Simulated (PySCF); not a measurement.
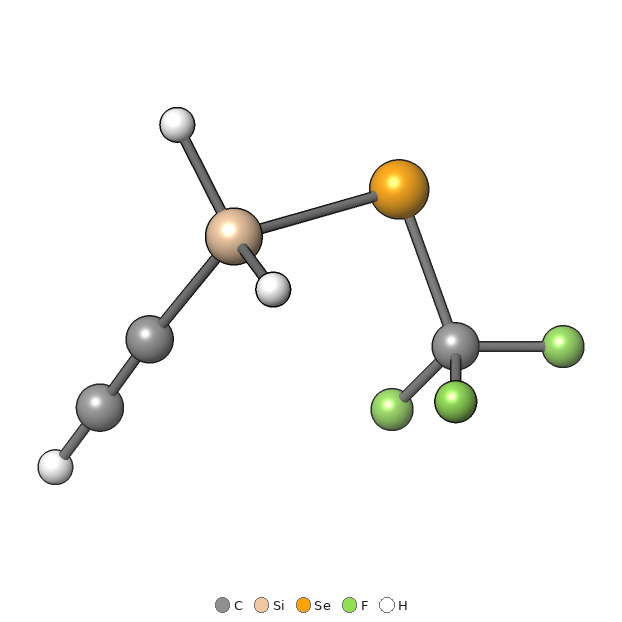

Computed geometry: GFN2-xTB optimisation. No frequency run is at hand to confirm it as a minimum. Properties computed with CAM-B3LYP/def2-SVPD, gas phase (PySCF 2.14.0). Excitations: vertical, linear response.

What does the calculation give?

The species is C3H3F3SeSi (`C#C[SiH2][Se]C(F)(F)F`).
- dipole moment: 2.38 D
- HOMO energy (Kohn–Sham orbital): −8.73 eV
- LUMO energy (Kohn–Sham orbital): −0.19 eV
- HOMO–LUMO gap: 8.54 eV
- mean static polarisability: 89.6 bohr³
- lowest vertical singlet excitation: 4.94 eV
- its oscillator strength: 0.005
- brightest of the 8 lowest singlets: 7.13 eV
- its oscillator strength: 0.05

The geometry is semi-empirical. Around Se, Si such bond lengths and angles can be off by a tenth of an ångström or more and by several degrees, and values that hang on the shape move with them.

Cost: the TDDFT CAM-B3LYP/def2-SVPD run behind this (11 atoms in its input) took 92 s of wall time on one thread of Arm Neoverse N1, with a peak memory of 0.97 GiB. The host was shared with other jobs, which can slow a run.
